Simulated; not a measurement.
**Eu₃YLu₂Hg₁₂: geometry relaxation (part 1 of 3)**

System: Eu₃YLu₂Hg₁₂ (18 atoms in the cell).
Method: DFT PBEsol, scalar-relativistic, plane waves, PAW.

The run did not end well. It belongs to a series of runs on one base structure; here: 3 Eu, 2 Lu, 1 Y on the 6 sites of Eu, cell and atoms relaxed. Figures and captions count atoms from 1; the log counts them from 0 in places.

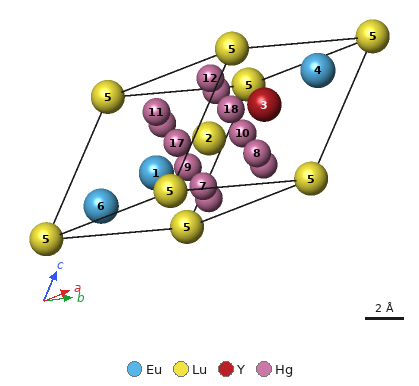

The input geometry (spheres-only view of the reduced cell, seen at an oblique angle; atoms are numbered from 1 in the order of the input). An atom can appear more than once, as a periodic image.

### Input
```yaml
crystal:
  lattice:
    - [-7.3329259645, 4.233666786, 0.0]
    - [5.6e-09, 8.4673335623, 0.0]
    - [-2.444308653, 4.2336667828, -6.8643168769]
  atoms:
    - { symbol: Eu, position: [0.3265143084, 0.3413627326, -0.0033407983], spin: 6.0 }
    - { symbol: Lu, position: [0.5000297787, 0.4959122641, 0.5051754358] }
    - { symbol: "Y", position: [0.6648414154, 0.6670523745, -0.0007615939] }
    - { symbol: Eu, position: [0.8373102915, 0.8328094467, 0.5032369579], spin: 6.0 }
    - { symbol: Lu, position: [1.0043717096, -0.0034770301, -0.0002906269] }
    - { symbol: Eu, position: [0.1658528855, 0.1704500071, 0.4996710275], spin: 6.0 }
    - { symbol: Hg, position: [0.0864116538, 0.4152755614, 0.74959981] }
    - { symbol: Hg, position: [0.2460476054, 0.5805624453, 0.2579151134] }
    - { symbol: Hg, position: [0.4171918261, 0.7476317106, 0.7514449626] }
    - { symbol: Hg, position: [0.5826911982, 0.9186469886, 0.2489214643] }
    - { symbol: Hg, position: [0.7490307168, 0.0838336229, 0.7485876464] }
    - { symbol: Hg, position: [0.9173266232, 0.2544626246, 0.2515081982] }
    - { symbol: Hg, position: [0.7516678601, 0.4159278439, 0.7445890305] }
    - { symbol: Hg, position: [0.9158488894, 0.5887933525, 0.2495178751] }
    - { symbol: Hg, position: [0.0861306765, 0.7504201106, 0.75012666] }
    - { symbol: Hg, position: [0.2509674269, 0.919472729, 0.2483369116] }
    - { symbol: Hg, position: [0.4192010574, 0.0843564236, 0.7471699815] }
    - { symbol: Hg, position: [0.5844412352, 0.244333242, 0.2536205035] }
basis:
  ecutwfc: 420
kpoints:
  mp_grid: { grid: [3, 3, 4] }
hamiltonian:
  xc: pbesol
scf:
  occupations: { method: gaussian, width: 0.05 }
  lower_state_search: "off"
output:
  forces: true
  stress: true
  eigenvalues: true
  populations: true
  hubbard: { sites: [{ species: Eu, l: f }] }
  write_density: true
  write_potential: true
  elf: true
  volumetric_format: npy
magnetization:
  spin_polarized: true
relax:
  adjacent_minimum: "off"
  f_tol: 0.03
  max_steps: 45
  cell: { stress_tol: 0.2 }
checkpoint:
  read: start.run
  write: ck
  compress: false
  write_wavefunctions: false
  write_every: 100000
```

Run as:
```bash
dft run input.yaml --threads 8 --pin off --max-ram 14336MiB --backend cpu --events-out ev --progress --plain --runs-dir out
```

### What the program printed
```
Eu: projections on atomic orbitals take those of the free atom [Kr 4d10] 4f7 5s2 5p6 5d0 6s2, of charge +0.00 (hamiltonian.pseudopotentials.projection_atoms); the dataset's partial waves leave at most 1.0e-3 of an orbital's norm unspanned inside its sphere
Lu: projections on atomic orbitals take those of the free atom [Kr 4d10] 4f14 5s2 5p6 5d1 6s2, of charge +0.00 (hamiltonian.pseudopotentials.projection_atoms); the dataset's partial waves leave at most 5.1e-5 of an orbital's norm unspanned inside its sphere
Engine: dft, aarch64-unknown-linux-gnu
Pseudopotentials: kind: paw
Pseudopotential: Eu, paw, valence charge 17, recommended cutoff 420 eV (normal), Eu.paw
Pseudopotential: Lu, paw, valence charge 25, recommended cutoff 420 eV (normal), Lu.paw
Pseudopotential: Y, paw, valence charge 11, recommended cutoff 420 eV (normal), Y.paw
Pseudopotential: Hg, paw, valence charge 20, recommended cutoff 420 eV (normal), Hg.paw
Functional definition: PBEsol
  exchange = pbesol_x
  correlation = pbesol_c
Crystal: 18 atoms, lattice volume = 426.208 Å³
Basis set: ecut = 420 eV, 8369 PW (Γ), exchange–correlation on 120×120×120 points (8 copies of the dense FFT grid, shifted against one another)
Bands: 222, of which v1, the nominal top of the filled ones, is band 176 counted from 1 (175 counted from 0)
Symmetry: 1 space group operations
Space group: P1 (ITA 1), of the structure as read, at distance tolerance 7.5e-5 Å
Magnetic group: BNS 1.1 (UNI 1), of the structure as read, at distance tolerance 7.5e-5 Å
k-points: 19 of 36 (time reversal used)
Non-local potential: Eu, projectors of the file, l = 0: 3, l = 1: 2, l = 2: 2, l = 3: 3
Non-local potential: Lu, projectors of the file, l = 0: 3, l = 1: 2, l = 2: 2, l = 3: 3
Non-local potential: Y, projectors of the file, l = 0: 3, l = 1: 2, l = 2: 2, l = 3: 1
Non-local potential: Hg, projectors of the file, l = 0: 3, l = 1: 2, l = 2: 2, l = 3: 1
PAW form: soft (Blöchl's): semilocal exchange-correlation on the pseudo side does not see the compensation charge
PAW frozen core: Eu, regenerated for the run's functional, and the local potential with it (the file was generated under x = pbe(κ = 0.804, μ = 0.2195149727645171), c = pbe(β = 0.06672455060314922))
PAW frozen core: Lu, regenerated for the run's functional, and the local potential with it (the file was generated under x = pbe(κ = 0.804, μ = 0.2195149727645171), c = pbe(β = 0.06672455060314922))
PAW frozen core: Y, regenerated for the run's functional, and the local potential with it (the file was generated under x = pbe(κ = 0.804, μ = 0.2195149727645171), c = pbe(β = 0.06672455060314922))
PAW frozen core: Hg, regenerated for the run's functional, and the local potential with it (the file was generated under x = pbe(κ = 0.804, μ = 0.2195149727645171), c = pbe(β = 0.06672455060314922))
PAW one-centre angular grid: Eu, 590 points (default); XC on 64 Gauss nodes
PAW one-centre angular grid: Lu, 590 points (default); XC on 64 Gauss nodes
PAW one-centre angular grid: Y, 590 points (default); XC on 64 Gauss nodes
PAW one-centre angular grid: Hg, 590 points (default); XC on 64 Gauss nodes
Initial density: read from a saved state, or passed on in memory by an earlier SCF of this step, an earlier step, the calling program or the single point that the run made first
Stability of the state it starts from, as read at its close in the collinear treatment: not read negative (Ritz values of 1 − χ₀K, real part plus size of imaginary part, from 0.67 to 0.92, by its mixing steps under no symmetry); its run was given moments
Starting moments: Σ|m| = 18 μB on 3 of 18 sites; this step starts from the density that it was given
Initial wavefunctions: pseudopotential atomic-orbital guess
Functional: x = pbesol(κ = 0.804, μ = 0.12345679012345678), c = pbesol(β = 0.046)
iter 1 solved again at ethr=3.75e-4 eV; its pass at ethr=3.10e-3 eV (dr2=1.32e0 eV) is discarded
SCF iter   1: F=—  HF=-223036.536483 eV  |F-HF|=—  |Δ(HF+E_count)|=         —  Δρ=1.44e-2 (↑1.44e-2 ↓4.18e-3)  dr2=1.33e0  dr2_m=2.23e-1  M=21.313 μB ∫|m|=21.580 μB  β_m=0.30  ethr=3.75e-4  ⟨swp⟩=2.1  Hψ=53389  notcnv=0
preconditioner: auto → Kerker (q_TF=auto, 2.643 Å⁻¹)  [metal: Δε(μ)=0.002 eV  Ē_g=11.606 eV  σ=0.050 eV  W_gap=0.02  n_scr=136 (ndim 8)  ℏωp=28.1 eV  f_vac=0.000  D(μ)=19.33/eV (n_scr^D=168)]
spin=Collinear: Kerker preconditioning applied to the charge; magnetization (m = ρ↑ − ρ↓) channel mixes plain (no charge-response kernel on spin).
SCF iter   2: F=—  HF=-223036.678943 eV  |F-HF|=—  |Δ(HF+E_count)|=   1.42e-1  Δρ=1.75e-2 (↑1.75e-2 ↓2.64e-3)  dr2=1.10e0  dr2_m=3.23e-1  M=21.854 μB ∫|m|=22.119 μB  β_m=0.20  ethr=3.75e-4  ⟨swp⟩=4.0  Hψ=15944  notcnv=0  defer=1
SCF iter   3: F=—  HF=-223036.565763 eV  |F-HF|=—  |Δ(HF+E_count)|=   1.13e-1  Δρ=8.08e-3 (↑8.08e-3 ↓2.70e-3)  dr2=2.73e-1  dr2_m=7.80e-2  M=21.621 μB ∫|m|=21.869 μB  β_m=0.29  ethr=3.13e-4  ⟨swp⟩=3.0  Hψ=12077  notcnv=0  defer=495
SCF iter   4: F=—  HF=-223036.694816 eV  |F-HF|=—  |Δ(HF+E_count)|=   1.29e-1  Δρ=4.02e-2 (↑4.02e-2 ↓2.34e-3)  dr2=8.75e0  dr2_m=1.58e0  M=20.963 μB ∫|m|=21.152 μB  β_m=0.18  ethr=7.76e-5  ⟨swp⟩=3.3  Hψ=15053  notcnv=0  defer=513  recentre
SCF iter   5: F=—  HF=-223036.590024 eV  |F-HF|=—  |Δ(HF+E_count)|=   1.05e-1  Δρ=5.83e-3 (↑5.83e-3 ↓2.18e-3)  dr2=2.50e-1  dr2_m=3.86e-2  M=21.334 μB ∫|m|=21.566 μB  β_m=0.22  ethr=7.76e-5  ⟨swp⟩=2.9  Hψ=16947  notcnv=0  defer=528
SCF iter   6: F=—  HF=-223036.631416 eV  |F-HF|=—  |Δ(HF+E_count)|=   4.14e-2  Δρ=1.15e-2 (↑1.15e-2 ↓1.02e-3)  dr2=7.41e-1  dr2_m=1.29e-1  M=21.082 μB ∫|m|=21.285 μB  β_m=0.14  ethr=7.09e-5  ⟨swp⟩=2.8  Hψ=12979  notcnv=0  defer=528  recentre
SCF iter   7: F=—  HF=-223036.617550 eV  |F-HF|=—  |Δ(HF+E_count)|=   1.39e-2  Δρ=2.72e-3 (↑2.72e-3 ↓7.15e-4)  dr2=4.24e-2  dr2_m=7.11e-3  M=21.201 μB ∫|m|=21.446 μB  β_m=0.28  ethr=7.09e-5  ⟨swp⟩=2.3  Hψ=10554  notcnv=0  defer=732
SCF iter   8: F=—  HF=-223036.613965 eV  |F-HF|=—  |Δ(HF+E_count)|=   3.59e-3  Δρ=9.91e-4 (↑9.91e-4 ↓5.19e-4)  dr2=1.01e-2  dr2_m=1.11e-3  M=21.119 μB ∫|m|=21.377 μB  β_m=0.35  ethr=1.21e-5  ⟨swp⟩=2.1  Hψ=16209  notcnv=0  defer=969
SCF iter   9: F=—  HF=-223036.614285 eV  |F-HF|=—  |Δ(HF+E_count)|=   3.20e-4  Δρ=9.95e-4 (↑9.95e-4 ↓1.86e-4)  dr2=4.57e-3  dr2_m=1.00e-3  M=21.162 μB ∫|m|=21.425 μB  β_m=0.46  ethr=2.86e-6  ⟨swp⟩=2.0  Hψ=11619  notcnv=0  defer=1004
SCF iter  10: F=—  HF=-223036.614161 eV  |F-HF|=—  |Δ(HF+E_count)|=   1.24e-4  Δρ=6.59e-4 (↑6.59e-4 ↓1.19e-4)  dr2=2.10e-3  dr2_m=4.40e-4  M=21.162 μB ∫|m|=21.426 μB  β_m=0.50  ethr=1.30e-6  ⟨swp⟩=2.0  Hψ=12520  notcnv=0  defer=1004
SCF iter  11: F=—  HF=-223036.614122 eV  |F-HF|=—  |Δ(HF+E_count)|=   3.93e-5  Δρ=3.86e-4 (↑3.86e-4 ↓5.72e-5)  dr2=7.94e-4  dr2_m=1.51e-4  M=21.162 μB ∫|m|=21.426 μB  β_m=0.55  ethr=5.97e-7  ⟨swp⟩=2.0  Hψ=9937  notcnv=0  defer=1004
SCF iter  12: F=—  HF=-223036.614127 eV  |F-HF|=—  |Δ(HF+E_count)|=   5.89e-6  Δρ=1.34e-4 (↑1.34e-4 ↓2.30e-5)  dr2=1.17e-4  dr2_m=1.75e-5  M=21.165 μB ∫|m|=21.429 μB  β_m=0.63  ethr=2.25e-7  ⟨swp⟩=2.0  Hψ=9251  notcnv=0  defer=1004
SCF iter  13: F=—  HF=-223036.614143 eV  |F-HF|=—  |Δ(HF+E_count)|=   1.59e-5  Δρ=5.87e-5 (↑5.87e-5 ↓1.03e-5)  dr2=2.40e-5  dr2_m=3.24e-6  M=21.168 μB ∫|m|=21.432 μB  β_m=0.58  ethr=3.32e-8  ⟨swp⟩=2.0  Hψ=12345  notcnv=0  defer=1004
SCF iter  14: F=—  HF=-223036.614988 eV  |F-HF|=—  |Δ(HF+E_count)|=   8.44e-4  Δρ=4.56e-5 (↑4.56e-5 ↓4.83e-6)  dr2=1.04e-5  dr2_m=2.02e-6  M=21.170 μB ∫|m|=21.435 μB  β_m=0.63  ethr=6.83e-9  ⟨swp⟩=2.0  Hψ=12046  notcnv=0  defer=1004
SCF iter  15: F=—  HF=-223036.614988 eV  |F-HF|=—  |Δ(HF+E_count)|=   1.90e-7  Δρ=2.56e-5 (↑2.56e-5 ↓3.24e-6)  dr2=3.59e-6  dr2_m=6.52e-7  M=21.170 μB ∫|m|=21.435 μB  β_m=0.53  ethr=2.95e-9  ⟨swp⟩=2.0  Hψ=9912  notcnv=0  defer=1004
SCF iter  16: F=—  HF=-223036.614988 eV  |F-HF|=—  |Δ(HF+E_count)|=   4.47e-8  Δρ=2.02e-5 (↑2.02e-5 ↓2.60e-6)  dr2=2.03e-6  dr2_m=4.12e-7  M=21.171 μB ∫|m|=21.436 μB  β_m=0.41  ethr=1.02e-9  ⟨swp⟩=2.0  Hψ=12281  notcnv=0  defer=1004
SCF iter  17: F=—  HF=-223036.614988 eV  |F-HF|=—  |Δ(HF+E_count)|=   5.14e-8  Δρ=9.60e-6 (↑9.60e-6 ↓1.81e-6)  dr2=4.65e-7  dr2_m=9.53e-8  M=21.171 μB ∫|m|=21.436 μB  β_m=0.65  ethr=5.76e-10  ⟨swp⟩=1.5  Hψ=7464  notcnv=0  defer=1004
SCF iter  18: F=-223036.614988 eV  HF=-223036.614988 eV  |F-HF|=8.51e-8  |Δ(HF+E_count)|=   1.11e-8  Δρ=4.25e-6 (↑4.25e-6 ↓7.73e-7)  dr2=8.69e-8  dr2_m=1.90e-8  M=21.171 μB ∫|m|=21.436 μB  ethr=2.84e-11  ⟨swp⟩=16.4  Hψ=89203  notcnv=0
SCF 1 converged in 18 iterations: F = -223036.614988 eV  dr2 = 8.69e-8
  greatest PAW one-centre occupation: 1.000 electrons in one spin orbital (limit 2), on the Eu atom at site 0 (counted from 0), in its partial waves of l = 0
relax step   1: F+E_penalty+E_count = -223036.61498755 eV  Δ(F+E_penalty+E_count) = +0.000e0 eV  max|allowed force component| = 3.835e-1 eV/Å  Δτ_max = 0.0000 Å  P = -0.334 GPa  Ω = 426.208 Å³  (18 SCF iters, dr2 threshold 1.00e-7 eV, accepted)
Crystal: 18 atoms, lattice volume = 422.109 Å³
Basis set: ecut = 420 eV, 8277 PW (Γ), exchange–correlation on 120×120×120 points (8 copies of the dense FFT grid, shifted against one another)
Initial density: handed on by an earlier stage of this run
Initial wavefunctions: those handed on with the density
iter 1 solved again at ethr=9.87e-5 eV; its pass at ethr=3.10e-3 eV (dr2=3.48e-1 eV) is discarded
SCF iter   1: F=—  HF=-223034.781453 eV  |F-HF|=—  |Δ(HF+E_count)|=         —  Δρ=3.38e-2 (↑3.38e-2 ↓2.87e-2)  dr2=3.46e-1  dr2_m=3.75e0  M=21.227 μB ∫|m|=21.502 μB  β_m=0.30  ethr=9.87e-5  ⟨swp⟩=3.2  Hψ=49434  notcnv=0
preconditioner: auto → Kerker (q_TF=auto, 2.647 Å⁻¹)  [metal: Δε(μ)=0.026 eV  Ē_g=11.544 eV  σ=0.050 eV  W_gap=0.29  n_scr=136 (ndim 8)  ℏωp=28.2 eV  f_vac=0.000  D(μ)=7.39/eV (n_scr^D=50)]
spin=Collinear: Kerker preconditioning applied to the charge; magnetization (m = ρ↑ − ρ↓) channel mixes plain (no charge-response kernel on spin).
SCF iter   2: F=—  HF=-223035.744167 eV  |F-HF|=—  |Δ(HF+E_count)|=   9.63e-1  Δρ=2.40e-2 (↑2.40e-2 ↓2.09e-2)  dr2=2.14e-1  dr2_m=1.92e0  M=21.123 μB ∫|m|=21.367 μB  β_m=0.64  ethr=9.84e-5  ⟨swp⟩=3.1  Hψ=15205  notcnv=0  defer=1
SCF iter   3: F=—  HF=-223037.242330 eV  |F-HF|=—  |Δ(HF+E_count)|=    1.50e0  Δρ=2.63e-2 (↑2.63e-2 ↓3.42e-3)  dr2=2.72e0  dr2_m=7.23e-1  M=21.548 μB ∫|m|=21.855 μB  β_m=0.44  ethr=6.09e-5  ⟨swp⟩=5.7  Hψ=26528  notcnv=0  defer=30  recentre
SCF iter   4: F=—  HF=-223036.721225 eV  |F-HF|=—  |Δ(HF+E_count)|=   5.21e-1  Δρ=9.68e-3 (↑9.68e-3 ↓7.89e-4)  dr2=4.25e-1  dr2_m=9.30e-2  M=21.250 μB ∫|m|=21.533 μB  β_m=0.42  ethr=6.09e-5  ⟨swp⟩=4.4  Hψ=19792  notcnv=0  defer=536
SCF iter   5: F=—  HF=-223036.699603 eV  |F-HF|=—  |Δ(HF+E_count)|=   2.16e-2  Δρ=6.98e-3 (↑6.98e-3 ↓7.43e-4)  dr2=2.23e-1  dr2_m=4.79e-2  M=21.281 μB ∫|m|=21.563 μB  β_m=0.71  ethr=6.09e-5  ⟨swp⟩=2.2  Hψ=11363  notcnv=0  defer=536
SCF iter   6: F=—  HF=-223036.686227 eV  |F-HF|=—  |Δ(HF+E_count)|=   1.34e-2  Δρ=3.67e-3 (↑3.67e-3 ↓3.62e-4)  dr2=6.62e-2  dr2_m=1.31e-2  M=21.183 μB ∫|m|=21.449 μB  β_m=0.58  ethr=6.09e-5  ⟨swp⟩=2.5  Hψ=11667  notcnv=0  defer=536
SCF iter   7: F=—  HF=-223036.685119 eV  |F-HF|=—  |Δ(HF+E_count)|=   1.11e-3  Δρ=4.01e-3 (↑4.01e-3 ↓3.21e-4)  dr2=8.17e-2  dr2_m=1.58e-2  M=21.138 μB ∫|m|=21.383 μB  β_m=0.43  ethr=1.88e-5  ⟨swp⟩=2.2  Hψ=15026  notcnv=0  defer=536
SCF iter   8: F=—  HF=-223036.682412 eV  |F-HF|=—  |Δ(HF+E_count)|=   2.71e-3  Δρ=1.10e-3 (↑1.10e-3 ↓1.83e-4)  dr2=7.02e-3  dr2_m=1.20e-3  M=21.160 μB ∫|m|=21.413 μB  β_m=0.44  ethr=1.88e-5  ⟨swp⟩=1.8  Hψ=11136  notcnv=0  defer=844
SCF iter   9: F=—  HF=-223036.682039 eV  |F-HF|=—  |Δ(HF+E_count)|=   3.73e-4  Δρ=3.95e-4 (↑3.95e-4 ↓9.04e-5)  dr2=1.24e-3  dr2_m=1.49e-4  M=21.165 μB ∫|m|=21.420 μB  β_m=0.60  ethr=1.99e-6  ⟨swp⟩=1.8  Hψ=10553  notcnv=0  defer=846
SCF iter  10: F=—  HF=-223036.680532 eV  |F-HF|=—  |Δ(HF+E_count)|=   1.51e-3  Δρ=3.15e-4 (↑3.15e-4 ↓6.22e-5)  dr2=6.31e-4  dr2_m=9.48e-5  M=21.167 μB ∫|m|=21.423 μB  β_m=0.45  ethr=3.53e-7  ⟨swp⟩=2.8  Hψ=13617  notcnv=0  defer=846
SCF iter  11: F=—  HF=-223036.680426 eV  |F-HF|=—  |Δ(HF+E_count)|=   1.05e-4  Δρ=1.51e-4 (↑1.51e-4 ↓2.69e-5)  dr2=1.54e-4  dr2_m=2.33e-5  M=21.170 μB ∫|m|=21.427 μB  β_m=0.65  ethr=1.79e-7  ⟨swp⟩=2.6  Hψ=12103  notcnv=0  defer=846
SCF iter  12: F=—  HF=-223036.680417 eV  |F-HF|=—  |Δ(HF+E_count)|=   9.57e-6  Δρ=4.79e-5 (↑4.79e-5 ↓1.26e-5)  dr2=2.24e-5  dr2_m=2.20e-6  M=21.170 μB ∫|m|=21.427 μB  β_m=0.72  ethr=4.39e-8  ⟨swp⟩=2.0  Hψ=13284  notcnv=0  defer=846
SCF iter  13: F=—  HF=-223036.680415 eV  |F-HF|=—  |Δ(HF+E_count)|=   1.94e-6  Δρ=4.29e-5 (↑4.29e-5 ↓5.77e-6)  dr2=9.75e-6  dr2_m=1.71e-6  M=21.170 μB ∫|m|=21.427 μB  β_m=0.56  ethr=6.37e-9  ⟨swp⟩=2.0  Hψ=12658  notcnv=0  defer=846
SCF iter  14: F=—  HF=-223036.680414 eV  |F-HF|=—  |Δ(HF+E_count)|=   5.22e-7  Δρ=2.03e-5 (↑2.03e-5 ↓3.65e-6)  dr2=2.22e-6  dr2_m=4.38e-7  M=21.170 μB ∫|m|=21.427 μB  β_m=0.50  ethr=2.77e-9  ⟨swp⟩=2.0  Hψ=10248  notcnv=0  defer=846
SCF iter  15: F=—  HF=-223036.680414 eV  |F-HF|=—  |Δ(HF+E_count)|=   1.46e-8  Δρ=2.33e-5 (↑2.33e-5 ↓2.01e-6)  dr2=2.77e-6  dr2_m=5.40e-7  M=21.170 μB ∫|m|=21.427 μB  β_m=0.39  ethr=5.11e-10  ⟨swp⟩=19.8  Hψ=97635  notcnv=0
SCF iter  16: F=-223036.680414 eV  HF=-223036.680414 eV  |F-HF|=1.79e-7  |Δ(HF+E_count)|=   1.51e-7  Δρ=5.10e-6 (↑5.10e-6 ↓1.38e-6)  dr2=1.92e-7  dr2_m=2.38e-8  M=21.170 μB ∫|m|=21.427 μB  ethr=5.11e-10  ⟨swp⟩=11.4  Hψ=76548  notcnv=0
SCF 2 converged in 16 iterations: F = -223036.680414 eV  dr2 = 1.92e-7
  greatest PAW one-centre occupation: 1.000 electrons in one spin orbital (limit 2), on the Eu atom at site 3 (counted from 0), in its partial waves of l = 0
relax step   2: F+E_penalty+E_count = -223036.68041396 eV  Δ(F+E_penalty+E_count) = -6.543e-2 eV  max|allowed force component| = 3.565e-1 eV/Å  Δτ_max = 0.1073 Å  P = +0.489 GPa  Ω = 422.109 Å³  energy of the carried Pulay correction = +1.410e-3 eV  (16 SCF iters, dr2 threshold 1.80e-6 eV, accepted)
Crystal: 18 atoms, lattice volume = 425.958 Å³
Basis set: ecut = 420 eV, 8327 PW (Γ), exchange–correlation on 120×120×120 points (8 copies of the dense FFT grid, shifted against one another)
iter 1 solved again at ethr=1.12e-5 eV; its pass at ethr=3.10e-3 eV (dr2=3.96e-2 eV) is discarded
```

Timing: the PBEsol cell relaxation behind this (18 atoms in its input) was stopped at its time limit after 21 min of wall time on 8 threads of Arm Neoverse N1, with a peak memory of 5.3 GiB. The host was shared with other jobs. The program was a development build.
